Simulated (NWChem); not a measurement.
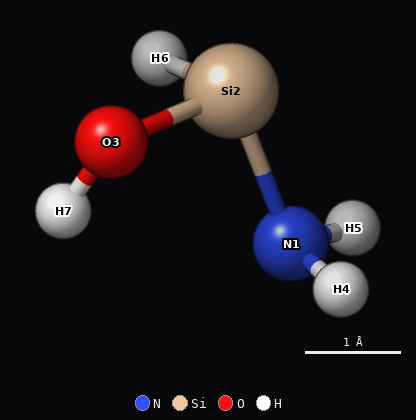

Fig. 1: The input geometry (ball-and-stick view, seen at a tilt; atoms are numbered from 1 in the order of the input). Bond lengths as drawn: H–N 1.02 Å, H–O 0.96 Å, H–Si 1.55 Å, N–Si 1.83 Å and O–Si 1.70 Å.

**Energy and gradient calculation, with input and output: SiNH4O (charge −1) (part 1 of 4)**

System: SiNH4O, charge −1.
Method: B3LYP/6-31G*, RKS (NWChem 7.3.0).

The geometry comes from this level: GFN2-xTB.

**The input**
```
start mol
title "H4NOSi"
memory total 2200 mb
charge -1

geometry units angstrom noautosym nocenter noautoz
   N     -0.940250     0.080330    -0.489950
   Si     0.408150     0.625000     0.628660
   O      1.725490    -0.181570    -0.074880
   H     -0.881470     0.565790    -1.381210
   H     -1.837290     0.339730    -0.090590
   H      0.007340    -0.353090     1.768080
   H      1.518040    -1.076200    -0.360110
end

basis
   * library 6-31G*
end

dft
   xc b3lyp
   grid xfine
   convergence energy 1e-08
   iterations 100
   mulliken
   print medium
end

task dft gradient
```

Machine: 1 thread of Intel Xeon (Granite Rapids), 16 GiB of memory available, shared host.

Command:
```bash
nwchem mol.nw > mol.out
```

**Output**
```
Northwest Computational Chemistry Package (NWChem) 7.3.0
             --------------------------------------------------------

           Job information
           ---------------

    nwchem branch   = 7.3.0
    use scalapack   = T
    input           = mol.nw
    prefix          = mol.
    data base       = ./mol.db
    status          = startup
    nproc           =        1

           Memory information
           ------------------

    heap     =     72089594 doubles =      550.0 Mbytes
    stack    =     72089599 doubles =      550.0 Mbytes
    global   =    144179200 doubles =     1100.0 Mbytes (distinct from heap & stack)
    total    =    288358393 doubles =     2200.0 Mbytes
    verify   = yes
    hardfail = no

           Directory information
           ---------------------

  0 permanent = .
  0 scratch   = .

                                NWChem Input Module
                                -------------------

                                      H4NOSi
                                      ------

 Scaling coordinates for geometry "geometry" by  1.889725989
 (inverse scale =  0.529177249)

                             Geometry "geometry" -> ""
                             -------------------------

 Output coordinates in angstroms (scale by  1.889725989 to convert to a.u.)

  No.       Tag          Charge          X              Y              Z
 ---- ---------------- ---------- -------------- -------------- --------------
    1 N                    7.0000    -0.94025000     0.08033000    -0.48995000
    2 Si                  14.0000     0.40815000     0.62500000     0.62866000
    3 O                    8.0000     1.72549000    -0.18157000    -0.07488000
    4 H                    1.0000    -0.88147000     0.56579000    -1.38121000
    5 H                    1.0000    -1.83729000     0.33973000    -0.09059000
    6 H                    1.0000     0.00734000    -0.35309000     1.76808000
    7 H                    1.0000     1.51804000    -1.07620000    -0.36011000

      Atomic Mass
      -----------

      N                 14.003070
      Si                27.976930
      O                 15.994910
      H                  1.007825

 Effective nuclear repulsion energy (a.u.)     108.3763798582

            Nuclear Dipole moment (a.u.)
            ----------------------------
        X                 Y               Z
 ---------------- ---------------- ----------------
    22.1908444140    13.8629920577     8.8981905569

            XYZ format geometry
            -------------------
     7
 geometry
 N                    -0.94025000     0.08033000    -0.48995000
 Si                    0.40815000     0.62500000     0.62866000
 O                     1.72549000    -0.18157000    -0.07488000
 H                    -0.88147000     0.56579000    -1.38121000
 H                    -1.83729000     0.33973000    -0.09059000
 H                     0.00734000    -0.35309000     1.76808000
 H                     1.51804000    -1.07620000    -0.36011000

 ==============================================================================
                                internuclear distances
 ------------------------------------------------------------------------------
       center one      |      center two      | atomic units |  angstroms
 ------------------------------------------------------------------------------
    2 Si               |   1 N                |     3.46709  |     1.83470
    3 O                |   2 Si               |     3.20748  |     1.69732
    4 H                |   1 N                |     1.92109  |     1.01660
    5 H                |   1 N                |     1.91922  |     1.01561
    6 H                |   2 Si               |     2.93704  |     1.55422
    7 H                |   3 O                |     1.81724  |     0.96164
 ------------------------------------------------------------------------------
                         number of included internuclear distances:          6
 ==============================================================================

 ==============================================================================
                                 internuclear angles
 ------------------------------------------------------------------------------
        center 1       |       center 2       |       center 3       |  degrees
 ------------------------------------------------------------------------------
    2 Si               |   1 N                |   4 H                |   110.50
    2 Si               |   1 N                |   5 H                |   109.49
    4 H                |   1 N                |   5 H                |   105.89
    1 N                |   2 Si               |   3 O                |   100.17
    1 N                |   2 Si               |   6 H                |    94.05
    3 O                |   2 Si               |   6 H                |   101.83
    2 Si               |   3 O                |   7 H                |   113.43
 ------------------------------------------------------------------------------
                            number of included internuclear angles:          7
 ==============================================================================

 Summary of "ao basis" -> "" (cartesian)
 ------------------------------------------------------------------------------
       Tag                 Description            Shells   Functions and Types
 ---------------- ------------------------------  ------  ---------------------
 *                           6-31G*                   on all atoms

                                 NWChem DFT Module
                                 -----------------

                                      H4NOSi

                      Basis "ao basis" -> "ao basis" (cartesian)
                      -----
  [basis functions not shown]

 Summary of "ao basis" -> "ao basis" (cartesian)
 ------------------------------------------------------------------------------
       Tag                 Description            Shells   Functions and Types
 ---------------- ------------------------------  ------  ---------------------
 N                           6-31G*                  6       15   3s2p1d
 Si                          6-31G*                  8       19   4s3p1d
 O                           6-31G*                  6       15   3s2p1d
 H                           6-31G*                  2        2   2s

 Summary of "ao basis" -> "ao basis" (cartesian)
 ------------------------------------------------------------------------------
       Tag                 Description            Shells   Functions and Types
 ---------------- ------------------------------  ------  ---------------------
 N                           6-31G*                  6       15   3s2p1d
 Si                          6-31G*                  8       19   4s3p1d
 O                           6-31G*                  6       15   3s2p1d
 H                           6-31G*                  2        2   2s

  Caching 1-el integrals
  itol2e modified to match energy
  convergence criterion.
  tol_rho modified to match energy
  convergence criterion.

            General Information
            -------------------
          SCF calculation type: DFT
          Wavefunction type:  closed shell.
          No. of atoms     :     7
          No. of electrons :    34
           Alpha electrons :    17
            Beta electrons :    17
          Charge           :    -1
          Spin multiplicity:     1
          Use of symmetry is: off; symmetry adaption is: off
          Maximum number of iterations: 100
          AO basis - number of functions:    57
                     number of shells:    28
          Convergence on energy requested:  1.00D-08
          Convergence on density requested:  1.00D-05
          Convergence on gradient requested:  5.00D-04

              XC Information
              --------------
                         B3LYP Method XC Potential
                     Hartree-Fock (Exact) Exchange  0.200
                        Slater Exchange Functional  0.800 local
                    Becke 1988 Exchange Functional  0.720 non-local
              Lee-Yang-Parr Correlation Functional  0.810
                  VWN I RPA Correlation Functional  0.190 local

             Grid Information
             ----------------
          Grid used for XC integration:  xfine
          Radial quadrature: Mura-Knowles
          Angular quadrature: Lebedev.
          Tag              B.-S. Rad. Rad. Pts. Rad. Cut. Ang. Pts.
          ---              ---------- --------- --------- ---------
          N                   0.65      100           8.0      1454
          Si                  1.10      125           8.0      1454
          O                   0.60      100          10.0      1454
          H                   0.35      100          10.0      1202
          Grid pruning is: on
          Number of quadrature shells:   725
          Spatial weights used:  Erf1

          Convergence Information
          -----------------------
          Convergence aids based upon iterative change in
          total energy or number of iterations.
          Levelshifting, if invoked, occurs when the
          HOMO/LUMO gap drops below (HL_TOL):  1.00D-02
          DIIS, if invoked, will attempt to extrapolate
          using up to (NFOCK): 10 stored Fock matrices.

                    Damping( 0%)  Levelshifting(0.5)       DIIS
                  --------------- ------------------- ---------------
          dE  on:    start            ASAP                start
          dE off:    2 iters        100 iters           100 iters

      Screening Tolerance Information
      -------------------------------
          Density screening/tol_rho:  1.00D-11
          AO Gaussian exp screening on grid/accAOfunc:  18
          CD Gaussian exp screening on grid/accCDfunc:  20
          XC Gaussian exp screening on grid/accXCfunc:  20
          Schwarz screening/accCoul:  1.00D-09

      Superposition of Atomic Density Guess
      -------------------------------------

 Sum of atomic energies:        -419.85832816

 Renormalizing density from      33.00 to     34

      Non-variational initial energy
      ------------------------------

 Total energy =    -428.467109
 1-e energy   =    -818.504211
 2-e energy   =     281.660722
 HOMO         =       0.131263
 LUMO         =       0.324097

   Time after variat. SCF:      0.2

     ---------------------------------------------
      Total Density - Mulliken Population Analysis
     ---------------------------------------------

    Atom       Charge   Shell Charges
 -----------   ------   -------------------------------------------------------
    1 N    7     8.08   1.99  0.78  2.34  0.87  2.04  0.05
    2 Si  14    13.59   2.00  1.99  5.93  0.65  1.00  0.81  0.96  0.25
    3 O    8     8.95   1.99  0.89  2.86  0.86  2.28  0.06
    4 H    1     0.71   0.44  0.27
    5 H    1     0.72   0.44  0.27
    6 H    1     1.36   0.51  0.85
    7 H    1     0.59   0.39  0.20
   Time prior to 1st pass:      0.2

 Grid_pts file          = ./mol.gridpts.0
 Record size in doubles =  12289        No. of grid_pts per rec  =   3070
 Max. records in memory =    379        Max. recs in file   = *********

           Memory utilization after 1st SCF pass:
           Heap Space remaining (MW):       33.87            33874394
          Stack Space remaining (MW):       72.09            72089100

   convergence    iter        energy       DeltaE   RMS-Dens  Diis-err    time
 ---------------- ----- ----------------- --------- --------- ---------  ------
 d= 0,ls=0.0,diis     1   -421.8111340681 -5.30D+02  2.92D-02  6.15D-01     1.4
 d= 0,ls=0.0,diis     2   -421.8588100057 -4.77D-02  1.36D-02  2.19D-01     2.5
 d= 0,ls=0.0,diis     3   -421.8858031408 -2.70D-02  2.88D-03  3.32D-02     3.8
 d= 0,ls=0.0,diis     4   -421.8891241902 -3.32D-03  9.84D-04  4.46D-03     5.1
 d= 0,ls=0.0,diis     5   -421.8896308159 -5.07D-04  1.89D-04  1.02D-04     6.3
  Resetting Diis
 d= 0,ls=0.0,diis     6   -421.8896417217 -1.09D-05  5.09D-05  2.00D-05     7.5
 d= 0,ls=0.0,diis     7   -421.8896436409 -1.92D-06  1.67D-05  5.27D-07     8.7
 d= 0,ls=0.0,diis     8   -421.8896436062  3.47D-08  9.36D-06  9.92D-07     9.9
 d= 0,ls=0.0,diis     9   -421.8896436942 -8.80D-08  2.56D-06  1.44D-08    11.1
 d= 0,ls=0.0,diis    10   -421.8896436959 -1.71D-09  5.45D-07  7.95D-10    12.3

         Total DFT energy =     -421.889643695934
      One electron energy =     -805.440786802446
           Coulomb energy =      313.396702747469
    Exchange-Corr. energy =      -38.221939499110
 Nuclear repulsion energy =      108.376379858153

 Numeric. integr. density =       33.999999990025

     Total iterative time =     12.1s

                       DFT Final Molecular Orbital Analysis
                       ------------------------------------

 Vector    1  Occ=2.000000D+00  E=-6.588154D+01
              MO Center=  4.1D-01,  6.2D-01,  6.3D-01, r^2= 4.7D-03
   Bfn.  Coefficient  Atom+Function         Bfn.  Coefficient  Atom+Function
  ----- ------------  ---------------      ----- ------------  ---------------
    16      0.996584  2 Si s                 21     -0.028164  2 Si s

 Vector    2  Occ=2.000000D+00  E=-1.890768D+01
              MO Center=  1.7D+00, -1.8D-01, -7.5D-02, r^2= 1.5D-02
   Bfn.  Coefficient  Atom+Function         Bfn.  Coefficient  Atom+Function
  ----- ------------  ---------------      ----- ------------  ---------------
    35      0.992798  3 O  s                 36      0.026078  3 O  s

 Vector    3  Occ=2.000000D+00  E=-1.408734D+01
              MO Center= -9.4D-01,  8.0D-02, -4.9D-01, r^2= 2.0D-02
   Bfn.  Coefficient  Atom+Function         Bfn.  Coefficient  Atom+Function
  ----- ------------  ---------------      ----- ------------  ---------------
     1      0.992704  1 N  s                  2      0.034595  1 N  s

 Vector    4  Occ=2.000000D+00  E=-5.024159D+00
              MO Center=  4.1D-01,  6.2D-01,  6.3D-01, r^2= 1.1D-01
   Bfn.  Coefficient  Atom+Function         Bfn.  Coefficient  Atom+Function
  ----- ------------  ---------------      ----- ------------  ---------------
    17      1.023736  2 Si s                 16     -0.268038  2 Si s
    21      0.077614  2 Si s

 Vector    5  Occ=2.000000D+00  E=-3.384590D+00
              MO Center=  4.1D-01,  6.2D-01,  6.3D-01, r^2= 1.0D-01
   Bfn.  Coefficient  Atom+Function         Bfn.  Coefficient  Atom+Function
  ----- ------------  ---------------      ----- ------------  ---------------
    18      0.954008  2 Si px                20     -0.210273  2 Si pz
    19     -0.166719  2 Si py                22      0.033955  2 Si px

 Vector    6  Occ=2.000000D+00  E=-3.383442D+00
              MO Center=  4.1D-01,  6.2D-01,  6.3D-01, r^2= 1.0D-01
   Bfn.  Coefficient  Atom+Function         Bfn.  Coefficient  Atom+Function
  ----- ------------  ---------------      ----- ------------  ---------------
    20      0.958769  2 Si pz                18      0.180364  2 Si px
    19     -0.176453  2 Si py                24      0.031638  2 Si pz
```

Run time: the NWChem run behind this (7 atoms in its input) took 16 s (wall time) on one thread of Intel Xeon 6975P-C (Granite Rapids). The machine was shared, so the time is rough.
